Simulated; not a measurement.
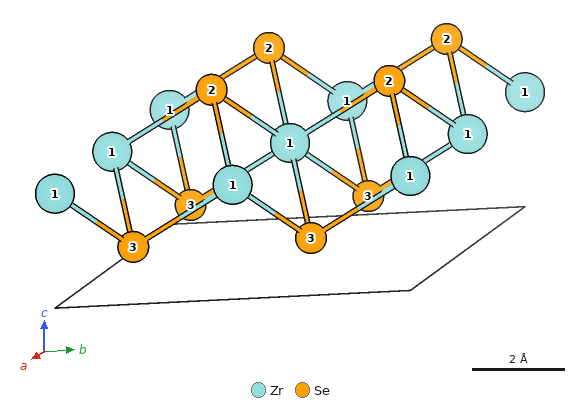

Starting structure of a slab of composition ZrSe$_{2}$. Style: ball-and-stick. Shown: the 2 × 2 repeat of the cell, outlined in the plane, without the vacuum, slightly off an axis.

Level of theory: DFT, PBEsol, PAW, plane waves.

The input:
```yaml
crystal:
  lattice:
    - [3.963397, 0.000000, 0.000000]
    - [-1.981699, 3.432403, 0.000000]
    - [0.000000, 0.000000, 18.000000]
  atoms:
    - { symbol: Zr, position: [0.000000, 0.000000, 0.500000] }
    - { symbol: Se, position: [0.333333, 0.666667, 0.587692] }
    - { symbol: Se, position: [0.666667, 0.333333, 0.412308] }
kpoints:
  mp_grid: { grid: [9, 9, 1] }
hamiltonian:
  xc: pbesol
scf:
  occupations: { method: fermi_dirac, width: 0.01 }
relax:
  f_tol: 0.03
  max_steps: 80
  escape_saddle: false
  adjacent_minimum: "off"
output:
  forces: true
  eigenvalues: true
  populations: true
```

Run as
```bash
dft run in.yaml --threads 2 --pin off --max-ram 30400MiB --runs-dir r --events-out ev --progress --plain --backend cuda --devices 0, --max-vram 18GiB
```

Question: Predict the outcome.

Answer: The largest moves, 0.11 Å, are those of Se2 and Se3. Se3 goes along the normal (+c). Zr stays in place. The cell doesn't change. Some distances before and after: Zr1–Se2 2.780 → 2.719 Å. Bond angles that change, for instance: Se2–Zr1–Se3 89.1° → 86.4°, Zr1–Se3–Zr1 90.9° → 93.6°, Se2–Zr1–Se2 90.9° → 93.6°. The energy falls by 95.8 meV per cell of the calculation in 3 accepted moves (4 points after the start). Largest force component: 0.87 eV/Å at the start, 0.0063 eV/Å at the end. 1 step only repeated the SCF at the same geometry.

Final geometry:

```
CELL_PARAMETERS angstrom
3.96340 0.00000 0.00000
-1.98170 3.43240 0.00000
0.00000 0.00000 18.00000
ATOMIC_POSITIONS crystal
Zr 0.00000 0.00000 0.50000
Se 0.33333 0.66667 0.58161
Se 0.66667 0.33333 0.41839
```

The end point in the same view:

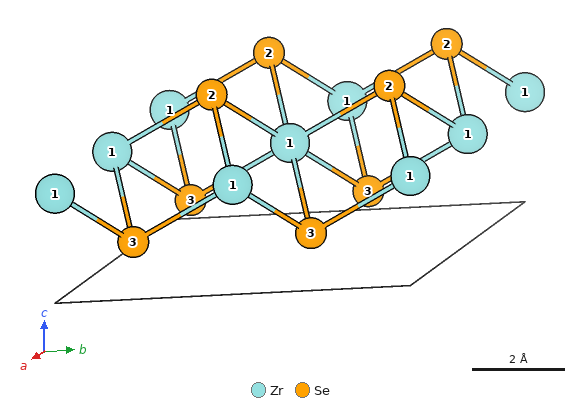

The run behind this (3 atoms in its input, 3 SCF iterations) took 16 s (wall time) on one NVIDIA H100 GPU, with 2 threads of AMD EPYC 7R13. The host was shared with other jobs. The program was a development build.
